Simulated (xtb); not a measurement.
**GeSi2H7Br (SMILES [SiH3][SiH2][GeH2][Br]): GFN0-xTB**

What is the vertical singlet–triplet gap of GeSi2H7Br at GFN0-xTB? 

Program for the calculation: xtb 6.7.1.

5 further runs of the same task are left out: 5 set aside as unsound or not needed.

**1. The structure to begin with**

GeSi2H7Br has 11 atoms, charge 0, and is taken as a singlet. As SMILES, `[SiH3][SiH2][GeH2][Br]`. The shape comes from GFN2-xTB, which is rough for such elements, and wasn't checked as a minimum. This is one conformer, not always the lowest.

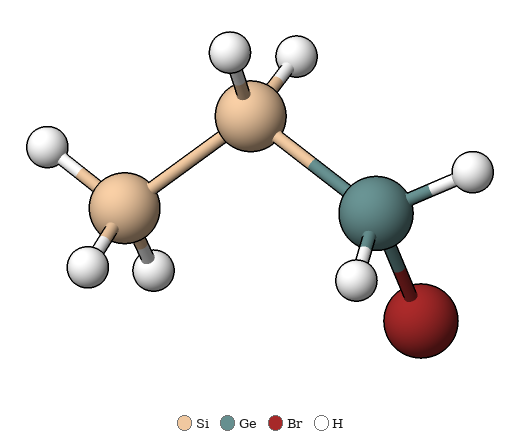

The structure, seen from a chosen angle (silicon light orange, germanium teal, bromine red, hydrogen white).

**2. Energy and gradient at GFN0-xTB**

.CHRG

```
0
```

.UHF

```
0
```

coord

```
$coord
     -2.634013656071      2.726100010124     -0.225047484182  si
      1.080658781628      0.762655669376     -1.507094378912  si
      2.068626496844     -2.726251188214      1.158213141783  ge
     -1.317101314342     -5.469528808811      1.302720498533  br
     -3.165385745054      4.907939999094     -1.840782217998  h
     -2.378768348418      3.637817276211      2.380714766326  h
     -4.784427499589      0.994147119643     -0.334216962401  h
      1.032697532585     -0.328793448424     -4.058092366328  h
      3.372613111881      2.318599468610     -1.413288374085  h
      2.498104553188     -2.263192698636      3.985262321485  h
      4.226996087347     -4.559474501713      0.551592158517  h
$end
```

Command:

```bash
$ xtb --grad --gfn 0 --json -- coord | tee run.log
```

The log of the run, shortened:

```text
* xtb version 6.7.1
[...]
          :  # basis functions                  54          :
[...]
          :  # electrons                        26          :
[...]
 Zeroth order Hamiltonian       ...        0 min,  0.000 sec ( 12.973%)
[...]
         ::                     SUMMARY                     ::
         :::::::::::::::::::::::::::::::::::::::::::::::::::::
         :: total energy             -13.312293191776 Eh    ::
         :: gradient norm              0.018058520901 Eh/a0 ::
         :: HOMO-LUMO gap              3.273016795741 eV    ::
         ::.................................................::
         :: H0 energy                -13.258773496593 Eh    ::
         :: repulsion energy           0.090314653215 Eh    ::
         :: electrostat energy        -0.140671604261 Eh    ::
         :: -> Gsolv                   0.000000000000 Eh    ::
         ::    -> Gsasa                0.000000000000 Eh    ::
         ::    -> Gshift               0.000000000000 Eh    ::
         :: dispersion energy         -0.003162744137 Eh    ::
         :: short-range corr.          0.000000000000 Eh    ::
         :: add. restraining           0.000000000000 Eh    ::
         :: total charge               0.000000000000 e     ::
         :::::::::::::::::::::::::::::::::::::::::::::::::::::
[...]
        13        2.0000           -0.3772605             -10.2658 (HOMO)
        14                         -0.2569793              -6.9928 (LUMO)
[...]
     #   Z          covCN         q      C6AA      α(0)
     1  14          3.693     0.373   141.823    22.016
     2  14          3.696     0.263   145.841    22.324
     3  32          3.622     0.537   176.363    23.710
     4  35          0.840    -0.372   190.834    22.287
     5   1          0.918    -0.110     5.931     3.809
     6   1          0.917    -0.115     6.125     3.871
     7   1          0.919    -0.102     5.625     3.709
     8   1          0.917    -0.109     5.904     3.800
     9   1          0.917    -0.121     6.363     3.945
    10   1          0.929    -0.126     6.547     4.001
    11   1          0.929    -0.118     6.255     3.911
[...]
     #   Z sym  total        # sym  WBO       # sym  WBO       # sym  WBO
 ---------------------------------------------------------------------------
     1  14      3.710 --     2      0.969     7      0.862     5      0.861
                             6      0.860
     2  14      3.743 --     1      0.969     3      0.854     9      0.819
                             8      0.809
     3  32      4.112 --     4      1.295    10      0.870    11      0.867
                             2      0.854
     4  35      1.430 --     3      1.295
     5   1      0.912 --     1      0.861
     6   1      0.912 --     1      0.860
     7   1      0.914 --     1      0.862
     8   1      0.921 --     2      0.809
     9   1      0.919 --     2      0.819
    10   1      0.969 --     3      0.870
[...]
          | TOTAL ENERGY              -13.312293191776 Eh   |
          | GRADIENT NORM               0.018058520901 Eh/α |
          | HOMO-LUMO GAP               3.273016795741 eV   |
           -------------------------------------------------
[...]
```

Standard error:

```text
normal termination of xtb
```

Run time: 0.021 s. Hardware: 1 thread of Arm Neoverse V2, shared host.

**3. The triplet**

coord

```
$coord angs
    -1.3938600     1.4425900    -0.1190900  Si
     0.5718600     0.4035800    -0.7975200  Si
     1.0946700    -1.4426700     0.6129000  Ge
    -0.6969800    -2.8943500     0.6893700  Br
    -1.6750500     2.5971700    -0.9741000  H
    -1.2587900     1.9250500     1.2598200  H
    -2.5318100     0.5260800    -0.1768600  H
     0.5464800    -0.1739900    -2.1474500  H
     1.7847100     1.2269500    -0.7478800  H
     1.3219400    -1.1976300     2.1089100  H
     2.2368300    -2.4127700     0.2918900  H
$end
```

Command:

```bash
$ xtb coord -u 2 --json --gfn 0 --grad --parallel 1 | tee xtb.out
```

The log of the run, shortened:

```text
* xtb version 6.7.1
[...]
          :  # basis functions                  54          :
[...]
          :  # electrons                        26          :
[...]
 Zeroth order Hamiltonian       ...        0 min,  0.000 sec ( 12.732%)
[...]
         ::                     SUMMARY                     ::
         :::::::::::::::::::::::::::::::::::::::::::::::::::::
         :: total energy             -13.192849184343 Eh    ::
         :: gradient norm              0.032986546684 Eh/a0 ::
         :: HOMO-LUMO gap              0.030982009526 eV    ::
         ::.................................................::
         :: H0 energy                -13.139329489163 Eh    ::
         :: repulsion energy           0.090314653219 Eh    ::
         :: electrostat energy        -0.140671604262 Eh    ::
         :: -> Gsolv                   0.000000000000 Eh    ::
         ::    -> Gsasa                0.000000000000 Eh    ::
         ::    -> Gshift               0.000000000000 Eh    ::
         :: dispersion energy         -0.003162744137 Eh    ::
         :: short-range corr.          0.000000000000 Eh    ::
         :: add. restraining           0.000000000000 Eh    ::
         :: total charge               0.000000000000 e     ::
         :::::::::::::::::::::::::::::::::::::::::::::::::::::
[...]
        14        0.6427           -0.2569793              -6.9928 (HOMO)
        15        0.3517           -0.2558407              -6.9618 (LUMO)
[...]
     #   Z          covCN         q      C6AA      α(0)
     1  14          3.693     0.373   141.823    22.016
     2  14          3.696     0.263   145.841    22.324
     3  32          3.622     0.537   176.363    23.710
     4  35          0.840    -0.372   190.834    22.287
     5   1          0.918    -0.110     5.931     3.809
     6   1          0.917    -0.115     6.125     3.871
     7   1          0.919    -0.102     5.625     3.709
     8   1          0.917    -0.109     5.904     3.800
     9   1          0.917    -0.121     6.363     3.945
    10   1          0.929    -0.126     6.547     4.001
    11   1          0.929    -0.118     6.255     3.911
[...]
          | TOTAL ENERGY              -13.192849184343 Eh   |
          | GRADIENT NORM               0.032986546684 Eh/α |
          | HOMO-LUMO GAP               0.030982009526 eV   |
           -------------------------------------------------
[...]
```

Standard error:

```text
normal termination of xtb
```

Run time: 0.021 s. Hardware: 1 thread of Arm Neoverse V2, shared host.

**4. Outcome**

At GFN0-xTB:

| quantity | value |
| --- | --- |
| singlet: total energy | -13.31229 Eh |
| singlet: dipole moment | 3.40 D |
| singlet: HOMO energy | -10.27 eV |
| singlet: LUMO energy | -6.99 eV |
| singlet: HOMO–LUMO gap | 3.27 eV |
| singlet: dispersion energy | -8.30 kJ/mol |
| singlet: largest force on an atom | 0.654 eV/Å |
| singlet: mean polarisability (D4 model) | 117.4 bohr³ |
| triplet: total energy | -13.19285 Eh |
| triplet: dipole moment | 3.38 D |
| triplet: HOMO energy (partly filled) | -6.99 eV |
| triplet: LUMO energy | -6.96 eV |
| triplet: dispersion energy | -8.30 kJ/mol |
| triplet: largest force on an atom | 0.911 eV/Å |
| triplet: mean polarisability (D4 model) | 117.4 bohr³ |
| vertical energy of the triplet above the singlet | 3.250 eV |

What this shows: The method runs without spin polarisation, so open shells lack the exchange term that lowers high spin: such gaps come out too high and can have the wrong sign. The largest force (singlet) is 0.65 eV/Å: the shape isn't a stationary point for this species at this level. At this shape the triplet lies 3.25 eV (314 kJ/mol) above the singlet.
